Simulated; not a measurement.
# Geometry relaxation of CClFGeN (charge +1)

- system: CClFGeN, charge +1
- method: HF/STO-3G, UHF

The geometry was optimised with HF/STO-3G. Figures and captions count atoms from 1; the log counts them from 0 in places.

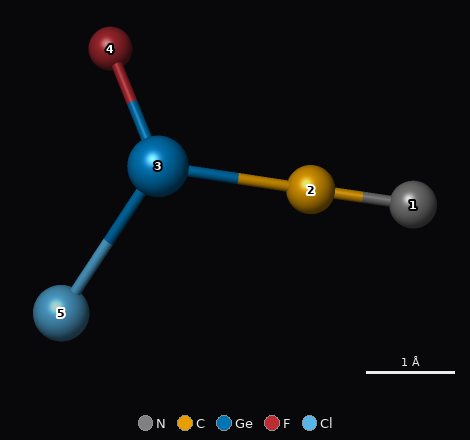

*The structure as given in the input (ball-and-stick view, seen on its broad side; atoms are numbered from 1 in the order of the input). Sticks mark near contacts.*

Input file
```yaml
crystal:
  periodic: [false, false, false]
  atoms:
    - {symbol: "N", position_ang: [1.177912, -1.304468, 1.534593]}
    - {symbol: C, position_ang: [0.616578, -0.721473, 0.667806]}
    - {symbol: Ge, position_ang: [-0.071799, 0.069676, -0.796923]}
    - {symbol: F, position_ang: [-1.695105, -0.317620, -0.930430]}
    - {symbol: Cl, position_ang: [0.022114, 2.200285, -0.516546]}
basis:
  gaussian:
    orbitals: STO-3G
total_charge: 1
magnetization:
  spin_polarized: true
hamiltonian:
  xc: hf
relax: {}
```

Run on 1 thread of Arm Neoverse V1, 112 GiB of memory available, shared host.

Launched with:
```bash
dft run run.yaml --threads 1 --pin off --max-ram 3480MiB --events-out events.jsonl --progress --plain --runs-dir runs
```

Output
```
The last accepted step is kept in runs//last_step.txt (removed where the run ends without a failure and the disk answers)
Functional definition: HF
  name "HF"
  exchange = exact_x
  correlation = 0
528 factors; integrals over basis functions are off by at most 8.8e-6 eV
mean field evaluation 1: about -73334.0622 eV, gradient 3.1e1 eV
mean field evaluation 2: about -73334.0803 eV, gradient 3.1e1 eV
mean field evaluation 4: about -73341.7842 eV, gradient 2.8e0 eV
mean field evaluation 8: about -73341.9052 eV, gradient 1.8e-3 eV
mean field evaluation 16: about -73342.0166 eV, gradient 1.5e-2 eV
mean field evaluation 32: about -73339.6033 eV, gradient 1.3e1 eV
mean field evaluation 64: about -73340.5448 eV, gradient 2.8e0 eV
mean field evaluation 96: about -73341.8626 eV, gradient 3.8e-1 eV
mean field -73342.01222121 eV, -2695.2692361280 hartree, gradient 2.6e-5 eV, S^2 0.399122; 2 other end points of the search recorded, 0 dependent functions left out
the calculation of the forces begins
reference -73342.01222121 eV, -2695.2692361280 hartree; 35, 35 occupied and 7, 7 virtual orbitals, 528 factors
relax step   1: F+E_penalty+E_count = -73342.01222121 eV  Δ(F+E_penalty+E_count) = +0.000e0 eV  max|allowed force component| = 3.267e0 eV/Å  Δτ_max = 0.0000 Å  (188 SCF iters, accepted)
these checks for a lower state are left out or cut short: starts, cluster_reference, orbital_swaps, neighbouring_geometries, increment
528 factors; integrals over basis functions are off by at most 8.0e-6 eV
mean field -73342.74930453 eV, -2695.2963234406 hartree, gradient 2.3e-5 eV, S^2 0.446001; 0 other end points of the search recorded, 0 dependent functions left out
the calculation of the forces begins
reference -73342.74930453 eV, -2695.2963234406 hartree; 35, 35 occupied and 7, 7 virtual orbitals, 528 factors
relax step   2: F+E_penalty+E_count = -73342.74930453 eV  Δ(F+E_penalty+E_count) = -7.371e-1 eV  max|allowed force component| = 2.131e0 eV/Å  Δτ_max = 0.1946 Å  (47 SCF iters, accepted)
these checks for a lower state are left out or cut short: starts, cluster_reference, orbital_swaps, neighbouring_geometries, increment
528 factors; integrals over basis functions are off by at most 8.4e-6 eV
mean field -73343.03849821 eV, -2695.3069511122 hartree, gradient 1.9e-5 eV, S^2 0.496551; 0 other end points of the search recorded, 0 dependent functions left out
the calculation of the forces begins
reference -73343.03849821 eV, -2695.3069511122 hartree; 35, 35 occupied and 7, 7 virtual orbitals, 528 factors
relax step   3: F+E_penalty+E_count = -73343.03849821 eV  Δ(F+E_penalty+E_count) = -2.892e-1 eV  max|allowed force component| = 2.196e0 eV/Å  Δτ_max = 0.1953 Å  (46 SCF iters, accepted)
these checks for a lower state are left out or cut short: starts, cluster_reference, orbital_swaps, neighbouring_geometries, increment
528 factors; integrals over basis functions are off by at most 8.9e-6 eV
mean field evaluation 128: about -73343.2547 eV, gradient 1.4e-1 eV
mean field -73343.25495962 eV, -2695.3149059225 hartree, gradient 1.4e-5 eV, S^2 0.477971; 0 other end points of the search recorded, 0 dependent functions left out
the calculation of the forces begins
reference -73343.25495962 eV, -2695.3149059225 hartree; 35, 35 occupied and 7, 7 virtual orbitals, 528 factors
relax step   4: F+E_penalty+E_count = -73343.25495962 eV  Δ(F+E_penalty+E_count) = -2.165e-1 eV  max|allowed force component| = 4.440e-1 eV/Å  Δτ_max = 0.1641 Å  (47 SCF iters, accepted)
these checks for a lower state are left out or cut short: starts, cluster_reference, orbital_swaps, neighbouring_geometries, increment
528 factors; integrals over basis functions are off by at most 8.9e-6 eV
mean field -73343.26595826 eV, -2695.3153101149 hartree, gradient 2.7e-5 eV, S^2 0.443324; 0 other end points of the search recorded, 0 dependent functions left out
the calculation of the forces begins
reference -73343.26595826 eV, -2695.3153101149 hartree; 35, 35 occupied and 7, 7 virtual orbitals, 528 factors
relax step   5: F+E_penalty+E_count = -73343.26595826 eV  Δ(F+E_penalty+E_count) = -1.100e-2 eV  max|allowed force component| = 1.634e-1 eV/Å  Δτ_max = 0.0459 Å  (49 SCF iters, accepted)
these checks for a lower state are left out or cut short: starts, cluster_reference, orbital_swaps, neighbouring_geometries, increment
528 factors; integrals over basis functions are off by at most 8.9e-6 eV
mean field -73343.26681866 eV, -2695.3153417341 hartree, gradient 2.5e-5 eV, S^2 0.452795; 0 other end points of the search recorded, 0 dependent functions left out
the calculation of the forces begins
reference -73343.26681866 eV, -2695.3153417341 hartree; 35, 35 occupied and 7, 7 virtual orbitals, 528 factors
relax step   6: F+E_penalty+E_count = -73343.26681866 eV  Δ(F+E_penalty+E_count) = -8.604e-4 eV  max|allowed force component| = 3.399e-2 eV/Å  Δτ_max = 0.0076 Å  (41 SCF iters, accepted)
these checks for a lower state are left out or cut short: starts, cluster_reference, orbital_swaps, neighbouring_geometries, increment
528 factors; integrals over basis functions are off by at most 8.9e-6 eV
mean field -73343.26685944 eV, -2695.3153432328 hartree, gradient 2.4e-5 eV, S^2 0.451527; 0 other end points of the search recorded, 0 dependent functions left out
the calculation of the forces begins
reference -73343.26685944 eV, -2695.3153432328 hartree; 35, 35 occupied and 7, 7 virtual orbitals, 528 factors
relax step   7: F+E_penalty+E_count = -73343.26685944 eV  Δ(F+E_penalty+E_count) = -4.078e-5 eV  max|allowed force component| = 6.498e-3 eV/Å  Δτ_max = 0.0019 Å  (41 SCF iters, accepted)
528 factors; integrals over basis functions are off by at most 8.9e-6 eV
mean field evaluation 160: about -73343.2669 eV, gradient 2.2e-5 eV
```

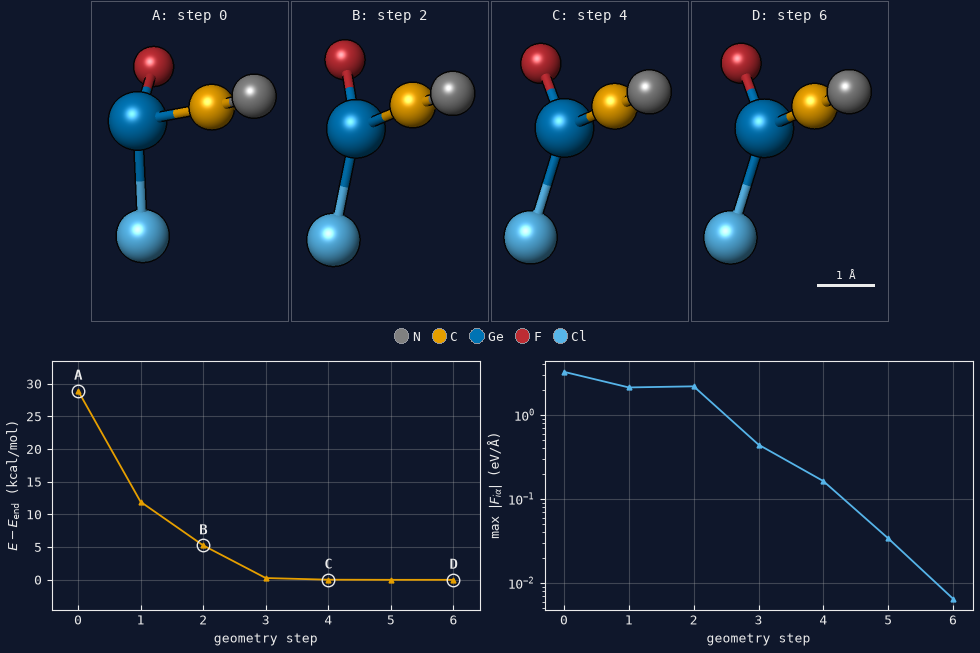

*Frames of the relaxation (ball-and-stick view, seen at a tilt) above the curves, on which the letters mark them (the first geometry is step 0 here and step 1 in the log).*

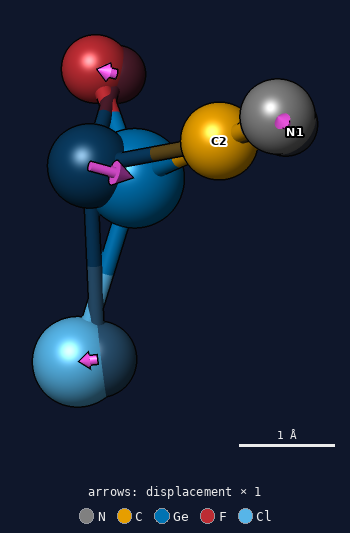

*Start (faint) and end (solid) with the displacements as pink arrows, at true length (ball-and-stick view, seen at a tilt). The two geometries are laid on each other by the best rigid fit.*

The atom that moves furthest after the best rigid fit is Ge3 (0.54 Å). Largest moves by element: Ge 0.54 Å, F 0.24 Å, Cl 0.22 Å, N 0.18 Å, C 0.06 Å. Among the contacts that change: Ge3–Cl5 2.151 → 2.079 Å, Ge3–F4 1.674 → 1.621 Å, C2–Ge3 1.801 → 1.749 Å, N1–C2 1.186 → 1.201 Å. Among the angles that change: C2–Ge3–Cl5 108.2° → 123.1°, C2–Ge3–F4 109.5° → 121.0°, F4–Ge3–Cl5 106.4° → 115.8°. The energy falls by 28.9 kcal/mol in 6 geometry steps. Largest force component: 3.3 eV/Å at the start, 0.0065 eV/Å at the end. (Atoms are counted from 1 in the order of the input.)

```
mean field -73343.26685944 eV, -2695.3153432328 hartree, gradient 2.5e-5 eV, S^2 0.451527; 2 other end points of the search recorded, 0 dependent functions left out
the calculation of the forces begins
reference -73343.26685944 eV, -2695.3153432328 hartree; 35, 35 occupied and 7, 7 virtual orbitals, 528 factors
Total energy: -73343.26685944 eV, -2695.3153432328 hartree
Atom 0 at     1.288302    -1.425220     1.462838 Å, force    -0.002628    -0.000092    -0.002100 eV/Å
Atom 1 at     0.624723    -0.753811     0.719726 Å, force     0.000436     0.002491    -0.000415 eV/Å
Atom 2 at    -0.331241     0.237404    -0.358807 Å, force    -0.002906    -0.006498     0.000047 eV/Å
Atom 3 at    -1.609822    -0.375404    -1.144004 Å, force     0.005349     0.002226     0.003345 eV/Å
Atom 4 at     0.077737     2.243431    -0.721254 Å, force    -0.000251     0.001873    -0.000878 eV/Å
Dipole moment:    -0.184878    -0.228471    -0.066187 e Å
```

Trajectory as extended XYZ (Å, eV, eV/Å), 7 frames, from step=1 to step=7
```
5
Properties=species:S:1:pos:R:3:forces:R:3 step=1 energy=-73342.01222
N     1.1779   -1.3045    1.5346    0.5897  -0.6663   1.3534
C     0.6166   -0.7215    0.6678    0.0954   0.2021  -2.6165
Ge   -0.0718    0.0697   -0.7969   -2.4811   1.5619   3.2675
F    -1.6951   -0.3176   -0.9304    1.3826  -0.1492  -1.0155
Cl    0.0221    2.2003   -0.5165    0.4134  -0.9485  -0.9889
5
Properties=species:S:1:pos:R:3:forces:R:3 step=2 energy=-73342.74931
N     1.2185   -1.3501    1.5311    0.0978  -0.1803   0.3490
C     0.6306   -0.7514    0.6759    0.1964   0.2069  -1.3413
Ge   -0.1561    0.1615   -0.6475   -2.1308  -0.2099   1.9424
F    -1.7028   -0.3756   -1.0125    1.6232   0.4025  -0.3823
Cl    0.0595    2.2420   -0.5884    0.2134  -0.2191  -0.5678
5
Properties=species:S:1:pos:R:3:forces:R:3 step=3 energy=-73343.03850
N     1.2629   -1.3912    1.5223   -0.1297   0.0400  -0.1581
C     0.6445   -0.7782    0.6863   -0.0106   0.4350  -0.5572
Ge   -0.2446    0.2362   -0.4902   -2.1215  -1.5012   0.4056
F    -1.7037   -0.4159   -1.1017    2.1964   1.0413   0.5559
Cl    0.0906    2.2755   -0.6581    0.0653  -0.0152  -0.2461
5
Properties=species:S:1:pos:R:3:forces:R:3 step=4 energy=-73343.25496
N     1.2818   -1.3906    1.4661   -0.0690   0.0569  -0.1615
C     0.6226   -0.7513    0.6856    0.2334  -0.2685   0.4440
Ge   -0.3475    0.2319   -0.3626   -0.0081   0.2117  -0.2256
F    -1.6207   -0.4035   -1.1401   -0.0145   0.1297  -0.0201
Cl    0.1135    2.2398   -0.6906   -0.1417  -0.1297  -0.0368
5
Properties=species:S:1:pos:R:3:forces:R:3 step=5 energy=-73343.26596
N     1.2909   -1.4221    1.4642    0.0323  -0.0267   0.0336
C     0.6270   -0.7531    0.7210   -0.0294  -0.0258  -0.0144
Ge   -0.3317    0.2301   -0.3573   -0.0566   0.1634  -0.0962
F    -1.6148   -0.3695   -1.1495    0.0697  -0.0090   0.0559
Cl    0.0783    2.2410   -0.7199   -0.0159  -0.1019   0.0211
5
Properties=species:S:1:pos:R:3:forces:R:3 step=6 energy=-73343.26682
N     1.2891   -1.4242    1.4634   -0.0060   0.0052  -0.0073
C     0.6251   -0.7536    0.7196    0.0005  -0.0121   0.0060
Ge   -0.3321    0.2358   -0.3590    0.0030   0.0340  -0.0097
F    -1.6112   -0.3747   -1.1452    0.0101  -0.0012   0.0082
Cl    0.0787    2.2430   -0.7204   -0.0077  -0.0259   0.0028
5
Properties=species:S:1:pos:R:3:forces:R:3 step=7 energy=-73343.26686
N     1.2883   -1.4252    1.4628   -0.0026  -0.0001  -0.0021
C     0.6247   -0.7538    0.7197    0.0004   0.0025  -0.0004
Ge   -0.3312    0.2374   -0.3588   -0.0029  -0.0065   0.0000
F    -1.6098   -0.3754   -1.1440    0.0053   0.0022   0.0033
Cl    0.0777    2.2434   -0.7213   -0.0003   0.0019  -0.0009
```

Key numbers

| quantity | value |
| --- | --- |
| outcome | converged |
| total energy | −2695.315343 hartree |
| basis functions | 42 |
| largest force | 0.007 eV/Å |
| ⟨S²⟩ | 0.452 |
| SCF solution under orbital rotations | stable |
| wall time | 16 s |
| peak memory | 0.13 GiB |

Notes

⟨S²⟩ is 0.45 against 0.00 for a pure state: the solution is spin-contaminated.
